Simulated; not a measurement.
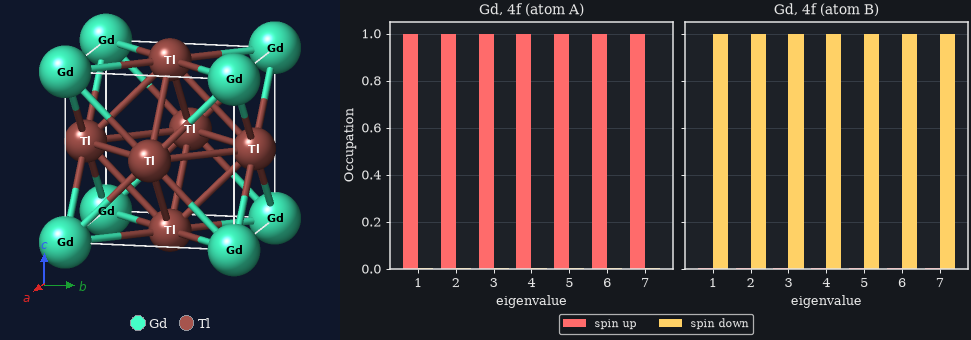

Eigenvalues of the local occupation matrix of the f shell, one panel for each unlike atom (Löwdin-orthogonalised atomic projectors). The structure is drawn too.

System: GdTl$_{3}$, space group Pm-3m, 8 atoms in the cell, AuCu3 type.

Method: DFT PBE+U, scalar-relativistic, plane waves, PAW, Ueff = 6 eV on Gd f, spin-polarised, 3×3×3 k mesh, 420 eV cutoff.

Q: What configuration do these occupations show?

A: Counting eigenvalues over 0.6 as filled, Gd (atom A) has 7 filled f states (f⁷), 7 up and 0 down; the eigenvalues sum to 7.0; Gd (atom B) has 7 filled f states (f⁷), 0 up and 7 down; the eigenvalues sum to 7.0.

The run may have settled in a state above the lowest, so this need not be the ground state. The k mesh is coarse for this system. Spin-orbit coupling is left out, which matters for Tl and Gd.

Run time: the PBE+U single point behind this (8 atoms in its input) took 9.9 s (wall time) on 2 threads of Arm Neoverse V2, with a peak memory of 0.75 GiB. The host was shared, and the program was a development build.
